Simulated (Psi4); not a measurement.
**Field calculation, with input and output: AlCl₂F**

AlCl₂F, SMILES [F][Al]([Cl])[Cl], computed with MP2/aug-cc-pVTZ-DK, UHF, sfX2C, in an applied electric field (Psi4 1.11).

The geometry comes from this level: GFN2-xTB.

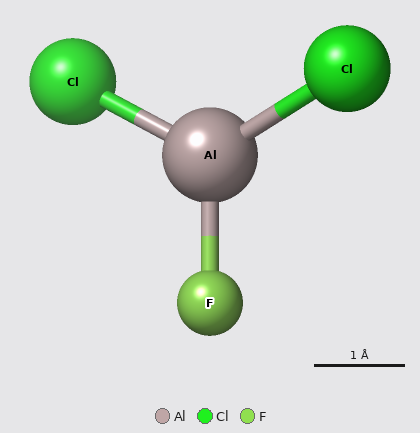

Fig. 1: The structure as given in the input (ball-and-stick view, seen at a tilt). Sticks mark near contacts. Bond lengths as drawn: Al–Cl 2.02 Å and Al–F 1.66 Å.

Key numbers:

- outcome: converged
- total energy: −1264.733633 hartree
- SCF energy: −1264.024093 hartree
- MP2 energy: −1264.733633 hartree
- correlation energy: −0.709540 hartree
- basis functions: 196
- HOMO of the SCF reference: −13.20 eV
- LUMO of the SCF reference: −2.03 eV
- hardware: 1 thread of Intel Xeon (Granite Rapids), 64 GiB of memory available, shared host
- wall time: 5.4 s
- peak memory: 0.41 GiB

Notes:

Settings chosen away from the usual ones: df_basis_scf set to cc-pvdz-jkfit; df_basis_mp2 set to def2-tzvp-ri.

The input (calc.py):
```python
import psi4

psi4.set_memory('1600 MB')
psi4.set_num_threads(1)
psi4.core.set_output_file('run.log', False)

with open('alcl2f.xyz') as f:
    atoms = ''.join(f.readlines()[2:])
mol = psi4.geometry('0 1\n' + atoms + 'symmetry c1\nno_reorient\nno_com')

psi4.set_options({
    'reference': 'uhf',
    'scf_type': 'df',
    'freeze_core': True,
    'mp2_type': 'df',
    'perturb_h': True,
    'perturb_with': 'dipole',
    'perturb_dipole': [0.0, 0.0, 0.02],
    'df_basis_scf': 'cc-pvdz-jkfit',
    'df_basis_mp2': 'def2-tzvp-ri',
    'relativistic': 'x2c',
})

e = psi4.energy('mp2/aug-cc-pVTZ-DK', molecule=mol)
print(f'total energy {e:.8f} hartree = {e * 27.211386:.5f} eV')
```

File alcl2f.xyz:
```
4
AlCl2F
Al    -0.017680    -0.029510    -0.000030
Cl     1.994930    -0.186520     0.014240
Cl    -1.111650     1.666840    -0.016240
F     -0.865600    -1.450810     0.002030
```

Command:
```bash
python calc.py
```

Log:
```
Relativistic analytic gradients are not implemented yet, re-routing to finite differences.

   => Loading Basis Set <=

    Name: AUG-CC-PVTZ-DK
    Role: ORBITAL
    Keyword: BASIS

         ---------------------------------------------------------
                                   SCF
                              UHF Reference
                        1 Threads,   1525 MiB Core
         ---------------------------------------------------------

  ==> Geometry <==

    Molecular point group: c1
    Full point group: C1

    Geometry (in Angstrom), charge = 0, multiplicity = 1:

       Center              X                  Y                   Z               Mass
    ------------   -----------------  -----------------  -----------------  -----------------
         AL          -0.017680000000    -0.029510000000    -0.000030000000    26.981538530000
         CL           1.994930000000    -0.186520000000     0.014240000000    34.968852682000
         CL          -1.111650000000     1.666840000000    -0.016240000000    34.968852682000
         F           -0.865600000000    -1.450810000000     0.002030000000    18.998403162730

  Running in c1 symmetry.

  Rotational constants: A =      0.15872  B =      0.07367  C =      0.05032 [cm^-1]
  Rotational constants: A =   4758.24679  B =   2208.69261  C =   1508.48227 [MHz]
  Nuclear repulsion =  247.327056797763362

  Charge       = 0
  Multiplicity = 1
  Electrons    = 56
  Nalpha       = 28
  Nbeta        = 28

  ==> Algorithm <==

  SCF Algorithm Type is DF.
  DIIS enabled.
  MOM disabled.
  Fractional occupation disabled.
  Guess Type is SAD.
  Energy threshold   = 1.00e-08
  Density threshold  = 1.00e-08
  Integral threshold = 1.00e-12

  ==> Primary Basis <==

  Basis Set: AUG-CC-PVTZ-DK
    Blend: AUG-CC-PVTZ-DK
    Number of shells: 62
    Number of basis functions: 196
    Number of Cartesian functions: 232
    Spherical Harmonics?: true
    Max angular momentum: 3

   => Loading Basis Set <=

    Name: CC-PVDZ-JKFIT
    Role: JKFIT
    Keyword: DF_BASIS_SCF

   => Loading Basis Set <=

    Name: (AUG-CC-PVTZ-DK AUX)
    Role: DECON
    Keyword: BASIS_RELATIVISTIC

  ==> Integral Setup <==

  DFHelper Memory: AOs need 0.124 GiB; user supplied 1.118 GiB.
  SCF_SUBTYPE=INCORE selected. In-core MEM_DF algorithm will be used.
  Using in-core AOs.

  ==> MemDFJK: Density-Fitted J/K Matrices <==

    J tasked:                   Yes
    K tasked:                   Yes
    wK tasked:                   No
    Memory [MiB]:              1144
    Algorithm:                 Core
    Schwarz Cutoff:           1E-12
    Mask sparsity (%):       0.0052
    Fitting Condition:        1E-10

   => Auxiliary Basis Set <=

  Basis Set: CC-PVDZ-JKFIT
    Blend: CC-PVDZ-JKFIT
    Number of shells: 132
    Number of basis functions: 406
    Number of Cartesian functions: 471
    Spherical Harmonics?: true
    Max angular momentum: 3

 OEINTS: Using relativistic (X2C) overlap, kinetic, and potential integrals.
  Perturbing V by 0.020000 mu(z).

  perturb_with = DIPOLE         ------------------------------------------------------------
         Spin-Free X2C Integrals at the One-Electron Level (SFX2C-1e)
         ------------------------------------------------------------

  ==> X2C Options <==

    Computational Basis: AUG-CC-PVTZ-DK
    X2C Basis: (AUG-CC-PVTZ-DK AUX)
    The X2C Hamiltonian will be computed in the X2C Basis

    Perturbing V by 0.020000 mu(z).

    Comparing only 196 out of 283 elements of H_Dirac

    The 1-norm of |H_X2C - H_Dirac| is: 135.997184621124

    WARNING: The X2C and Dirac Hamiltonians have substatially different eigenvalues!
             This is probably caused by the recontraction of the basis set.

  Minimum eigenvalue in the overlap matrix is 2.1065140837E-04.
  Reciprocal condition number of the overlap matrix is 3.0626270881E-05.
    Using symmetric orthogonalization.

  ==> Pre-Iterations <==

  SCF Guess: Superposition of Atomic Densities via on-the-fly atomic UHF (no occupation information).

   -------------------------
    Irrep   Nso     Nmo
   -------------------------
     A        196     196
   -------------------------
    Total     196     196
   -------------------------

  ==> Iterations <==

                           Total Energy        Delta E     RMS |[F,P]|

   @DF-UHF iter SAD: -1263.19417626522136   -1.26319e+03   0.00000e+00
   @DF-UHF iter   1: -1263.95337327033826   -7.59197e-01   2.31894e-03 ADIIS/DIIS
   @DF-UHF iter   2: -1263.99977626027680   -4.64030e-02   1.56563e-03 ADIIS/DIIS
   @DF-UHF iter   3: -1264.02378052114750   -2.40043e-02   1.12554e-04 ADIIS/DIIS
   @DF-UHF iter   4: -1264.02404612375676   -2.65603e-04   3.78325e-05 DIIS
   @DF-UHF iter   5: -1264.02408819253787   -4.20688e-05   9.27840e-06 DIIS
   @DF-UHF iter   6: -1264.02409251984318   -4.32731e-06   3.12177e-06 DIIS
   @DF-UHF iter   7: -1264.02409299345572   -4.73613e-07   6.63623e-07 DIIS
   @DF-UHF iter   8: -1264.02409301095759   -1.75019e-08   1.16969e-07 DIIS
   @DF-UHF iter   9: -1264.02409301148714   -5.29553e-10   2.84651e-08 DIIS
   @DF-UHF iter  10: -1264.02409301152784   -4.06999e-11   7.19530e-09 DIIS
  Energy and wave function converged.

  ==> Post-Iterations <==

   @Spin Contamination Metric:   9.947598301E-14
   @S^2 Expected:                0.000000000E+00
   @S^2 Observed:                9.947598301E-14
   @S   Expected:                0.000000000E+00
   @S   Observed:                0.000000000E+00

    Orbital Energies [Eh]
    ---------------------

    Alpha Occupied:

       1A   -105.225881     2A   -105.225216     3A    -58.681541
       4A    -26.296772     5A    -10.645272     6A    -10.644585
       7A     -8.046498     8A     -8.045809     9A     -8.045433
      10A     -8.045281    11A     -8.044742    12A     -8.044590
      13A     -4.991736    14A     -3.288599    15A     -3.287754
      16A     -3.286705    17A     -1.559093    18A     -1.126475
      19A     -1.113934    20A     -0.695725    21A     -0.644392
      22A     -0.638731    23A     -0.592209    24A     -0.544007
      25A     -0.509426    26A     -0.507045    27A     -0.493694
      28A     -0.485246

    Alpha Virtual:

      29A     -0.074543    30A     -0.002749    31A      0.000645
      32A      0.047221    33A      0.054275    34A      0.061095
      35A      0.097748    36A      0.109349    37A      0.120153
      38A      0.130115    39A      0.137509    40A      0.143841
      41A      0.145319    42A      0.150183    43A      0.158372
      44A      0.178672    45A      0.181967    46A      0.184866
      47A      0.216770    48A      0.246526    49A      0.276628
      50A      0.283159    51A      0.288879    52A      0.301281
      53A      0.307977    54A      0.309853    55A      0.318978
      56A      0.323298    57A      0.336540    58A      0.341137
      59A      0.344340    60A      0.357608    61A      0.371335
      62A      0.390865    63A      0.409867    64A      0.437583
      65A      0.458387    66A      0.459430    67A      0.484345
      68A      0.502393    69A      0.518941    70A      0.522836
      71A      0.536040    72A      0.549223    73A      0.553670
      74A      0.564004    75A      0.581471    76A      0.595599
      77A      0.609002    78A      0.702242    79A      0.733623
      80A      0.799267    81A      0.804608    82A      0.831554
      83A      0.848353    84A      0.850510    85A      0.851739
      86A      0.872207    87A      0.886766    88A      0.893983
      89A      0.897547    90A      0.904006    91A      0.929512
      92A      0.933061    93A      0.939746    94A      0.989395
      95A      0.992182    96A      1.000680    97A      1.017211
      98A      1.050688    99A      1.053412   100A      1.090601
     101A      1.103982   102A      1.114426   103A      1.124686
     104A      1.196919   105A      1.203143   106A      1.219549
     107A      1.229219   108A      1.229307   109A      1.238394
     110A      1.242506   111A      1.246763   112A      1.284111
     113A      1.290986   114A      1.300147   115A      1.370878
     116A      1.392646   117A      1.451145   118A      1.451687
     119A      1.514441   120A      1.516662   121A      1.563849
     122A      1.573962   123A      1.609991   124A      1.676609
     125A      1.698631   126A      1.730979   127A      1.772898
     128A      1.833122   129A      1.944334   130A      1.946478
     131A      1.987559   132A      2.447162   133A      2.542451
     134A      2.549051   135A      2.574367   136A      2.585501
     137A      2.594428   138A      2.640624   139A      2.662302
     140A      2.664898   141A      2.677260   142A      2.729989
     143A      2.765404   144A      2.789860   145A      2.804802
     146A      2.823420   147A      2.866322   148A      2.963882
     149A      2.971064   150A      2.981398   151A      3.025933
     152A      3.048519   153A      3.056142   154A      3.067794
     155A      3.082580   156A      3.102002   157A      3.112593
     158A      3.119964   159A      3.129356   160A      3.130144
     161A      3.140394   162A      3.196134   163A      3.212372
     164A      3.227622   165A      3.234877   166A      3.249198
     167A      3.250931   168A      3.290353   169A      3.318196
     170A      3.354865   171A      3.400593   172A      3.460662
     173A      3.490616   174A      3.647653   175A      3.686604
     176A      3.865384   177A      3.932606   178A      4.997443
     179A      5.464777   180A      5.639171   181A      5.754836
     182A      5.947847   183A      6.623973   184A      8.908032
     185A      8.911077   186A      9.000347   187A      9.046033
     188A      9.128303   189A      9.158715   190A      9.284053
     191A      9.432909   192A      9.463824   193A      9.483105
     194A      9.529445   195A      9.533576   196A     14.199738

    Beta Occupied:

       1A   -105.225881     2A   -105.225216     3A    -58.681541
       4A    -26.296772     5A    -10.645272     6A    -10.644585
       7A     -8.046498     8A     -8.045809     9A     -8.045433
      10A     -8.045281    11A     -8.044742    12A     -8.044590
      13A     -4.991736    14A     -3.288599    15A     -3.287754
      16A     -3.286705    17A     -1.559093    18A     -1.126475
      19A     -1.113934    20A     -0.695725    21A     -0.644392
      22A     -0.638731    23A     -0.592209    24A     -0.544007
      25A     -0.509426    26A     -0.507045    27A     -0.493694
      28A     -0.485246

    Beta Virtual:

      29A     -0.074543    30A     -0.002749    31A      0.000645
      32A      0.047221    33A      0.054275    34A      0.061095
      35A      0.097748    36A      0.109349    37A      0.120153
      38A      0.130115    39A      0.137509    40A      0.143841
      41A      0.145319    42A      0.150183    43A      0.158372
      44A      0.178672    45A      0.181967    46A      0.184866
      47A      0.216770    48A      0.246526    49A      0.276628
      50A      0.283159    51A      0.288879    52A      0.301281
      53A      0.307977    54A      0.309853    55A      0.318978
      56A      0.323298    57A      0.336540    58A      0.341137
      59A      0.344340    60A      0.357608    61A      0.371335
      62A      0.390865    63A      0.409867    64A      0.437583
      65A      0.458387    66A      0.459430    67A      0.484345
      68A      0.502393    69A      0.518941    70A      0.522836
      71A      0.536040    72A      0.549223    73A      0.553670
      74A      0.564004    75A      0.581471    76A      0.595599
      77A      0.609002    78A      0.702242    79A      0.733623
      80A      0.799267    81A      0.804608    82A      0.831554
      83A      0.848353    84A      0.850510    85A      0.851739
      86A      0.872207    87A      0.886766    88A      0.893983
      89A      0.897547    90A      0.904006    91A      0.929512
      92A      0.933061    93A      0.939746    94A      0.989395
      95A      0.992182    96A      1.000680    97A      1.017211
      98A      1.050688    99A      1.053412   100A      1.090601
     101A      1.103982   102A      1.114426   103A      1.124686
     104A      1.196919   105A      1.203143   106A      1.219549
     107A      1.229219   108A      1.229307   109A      1.238394
     110A      1.242506   111A      1.246763   112A      1.284111
     113A      1.290986   114A      1.300147   115A      1.370878
     116A      1.392646   117A      1.451145   118A      1.451687
     119A      1.514441   120A      1.516662   121A      1.563849
     122A      1.573962   123A      1.609991   124A      1.676609
     125A      1.698631   126A      1.730979   127A      1.772898
     128A      1.833122   129A      1.944334   130A      1.946478
     131A      1.987559   132A      2.447162   133A      2.542451
     134A      2.549051   135A      2.574367   136A      2.585501
     137A      2.594428   138A      2.640624   139A      2.662302
     140A      2.664898   141A      2.677260   142A      2.729989
     143A      2.765404   144A      2.789860   145A      2.804802
     146A      2.823420   147A      2.866322   148A      2.963882
     149A      2.971064   150A      2.981398   151A      3.025933
     152A      3.048519   153A      3.056142   154A      3.067794
     155A      3.082580   156A      3.102002   157A      3.112593
     158A      3.119964   159A      3.129356   160A      3.130144
     161A      3.140394   162A      3.196134   163A      3.212372
     164A      3.227622   165A      3.234877   166A      3.249198
     167A      3.250931   168A      3.290353   169A      3.318196
     170A      3.354865   171A      3.400593   172A      3.460662
     173A      3.490616   174A      3.647653   175A      3.686604
     176A      3.865384   177A      3.932606   178A      4.997443
     179A      5.464777   180A      5.639171   181A      5.754836
     182A      5.947847   183A      6.623973   184A      8.908032
     185A      8.911077   186A      9.000347   187A      9.046033
     188A      9.128303   189A      9.158715   190A      9.284053
     191A      9.432909   192A      9.463824   193A      9.483105
     194A      9.529445   195A      9.533576   196A     14.199738

    Final Occupation by Irrep:
              A
    DOCC [    28 ]
    SOCC [     0 ]
    NA   [    28 ]
    NB   [    28 ]

  @DF-UHF Final Energy: -1264.02409301152784

   => Energetics <=

    Nuclear Repulsion Energy =            247.3270567977633618
    One-Electron Energy =               -2245.1895127606967435
    Two-Electron Energy =                 733.8383629514055428
    Total Energy =                      -1264.0240930115278388

  UHF NO Occupations:
  HONO-2 :   26  A 2.0000000
  HONO-1 :   27  A 2.0000000
  HONO-0 :   28  A 2.0000000
  LUNO+0 :   29  A 0.0000000
  LUNO+1 :   30  A 0.0000000
  LUNO+2 :   31  A 0.0000000
  LUNO+3 :   32  A 0.0000000

Computation Completed

Properties will be evaluated at   0.000000,   0.000000,   0.000000 [a0]

Properties computed using the SCF density matrix

 Multipole Moments:

 ------------------------------------------------------------------------------------
     Multipole            Electronic (a.u.)      Nuclear  (a.u.)        Total (a.u.)
 ------------------------------------------------------------------------------------

 L = 1.  Multiply by 2.5417464519 to convert [e a0] to [Debye]
 Dipole X            :        -13.0186507           13.2196169            0.2009662
 Dipole Y            :        -21.8139335           22.1561318            0.3421982
 Dipole Z            :         -0.7236770           -0.0304624           -0.7541394
 Magnitude           :                                                    0.8521814

 ------------------------------------------------------------------------------------

	total time  =          4 seconds =       0.07 minutes

  //>>>>>>>>>>>>>>>>>>>>>>>>>>>>>>>>>>>//
  //               DFMP2               //
  //<<<<<<<<<<<<<<<<<<<<<<<<<<<<<<<<<<<//

   => Loading Basis Set <=

    Name: DEF2-TZVP-RI
    Role: RIFIT
    Keyword: DF_BASIS_MP2

	 --------------------------------------------------------
	                          DF-MP2
	      2nd-Order Density-Fitted Moller-Plesset Theory
	              UMP2 Wavefunction,   1 Threads

	 --------------------------------------------------------

	 --------------------------------------------------------
	                 NBF =   196, NAUX =   415
	 --------------------------------------------------------
	   CLASS    FOCC     OCC    AOCC    AVIR     VIR    FVIR
	   ALPHA      16      28      12     168     168       0
	    BETA      16      28      12     168     168       0
	 --------------------------------------------------------

	-----------------------------------------------------------
	 ==================> DF-MP2 Energies <====================
	-----------------------------------------------------------
	 Reference Energy          =   -1264.0240930115278388 [Eh]
	 Singles Energy            =      -0.0000000000000000 [Eh]
	 Same-Spin Energy          =      -0.1832816146883559 [Eh]
	 Opposite-Spin Energy      =      -0.5262585439852805 [Eh]
	 Correlation Energy        =      -0.7095401586736363 [Eh]
	 Total Energy              =   -1264.7336331702015286 [Eh]
	-----------------------------------------------------------
	 ================> DF-SCS-MP2 Energies <==================
	-----------------------------------------------------------
	 SCS Same-Spin Scale       =       0.3333333333333333 [-]
	 SCS Opposite-Spin Scale   =       1.2000000000000000 [-]
	 SCS Same-Spin Energy      =      -0.0610938715627853 [Eh]
	 SCS Opposite-Spin Energy  =      -0.6315102527823365 [Eh]
	 SCS Correlation Energy    =      -0.6926041243451218 [Eh]
	 SCS Total Energy          =   -1264.7166971358728915 [Eh]
	-----------------------------------------------------------

	total time  =          1 seconds =       0.02 minutes
```

Standard output:
```
total energy -1264.73363317 hartree = -34415.15508 eV
```

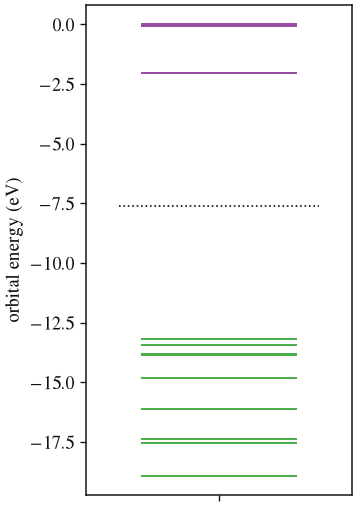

Fig. 2: Orbital energies near the frontier (SCF reference); the dotted line parts filled from empty levels, and levels within 0.02 eV of each other stand side by side. Highest filled −13.20 eV, lowest empty −2.03 eV, 11.17 eV apart.
